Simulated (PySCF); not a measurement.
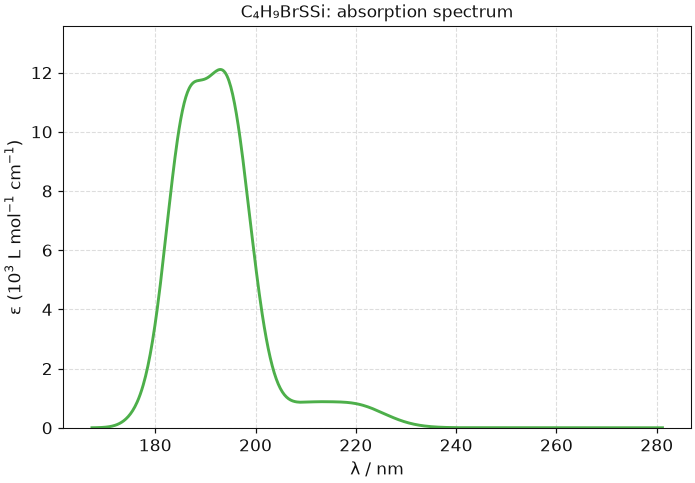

Computed absorption of C₄H₉BrSSi, SMILES [SiH3]SCC/C=C/Br. Vertical TDDFT excitations, CAM-B3LYP/def2-SVPD in PySCF, at a GFN2-xTB geometry (no frequency check), gas phase. The lowest 8 singlet states are shown; each is broadened by a Gaussian of 1/e half-width 0.20 eV.

Does any vertical transition fall in the visible?

No singlet lies below 3.1 eV (beyond 400 nm), so at this level no vertical transition falls in the visible.

List the transitions behind the spectrum.

```tsv
state	E (eV)	λ (nm)	f	main character
S1	5.61	221	0.007	HOMO → LUMO (52 %)
S2	5.73	216	0.002	HOMO−1 → LUMO (30 %)
S3	5.91	210	0.008	HOMO → LUMO (22 %)
S4	6.36	195	0.128	HOMO → LUMO+3 (35 %)
S5	6.51	190	0.006	HOMO → LUMO+2 (30 %)
S6	6.64	187	0.001	HOMO−2 → LUMO (33 %)
S7	6.66	186	0.118	HOMO−1 → LUMO+2 (35 %)
S8	6.91	180	0.009	HOMO → LUMO+5 (21 %)
```

Note: the tight-binding geometry is rougher than a DFT one and adds to the error; spin-orbit coupling is left out, and with Br it can shift these levels and split any degenerate set; one conformer of a flexible molecule; core orbitals are frozen in the response.

Timing: the TDDFT CAM-B3LYP/def2-SVPD run behind this (16 atoms in its input) took 83 s (wall time) on one thread of Arm Neoverse V2, with a peak memory of 1.2 GiB. The host was shared with other jobs.
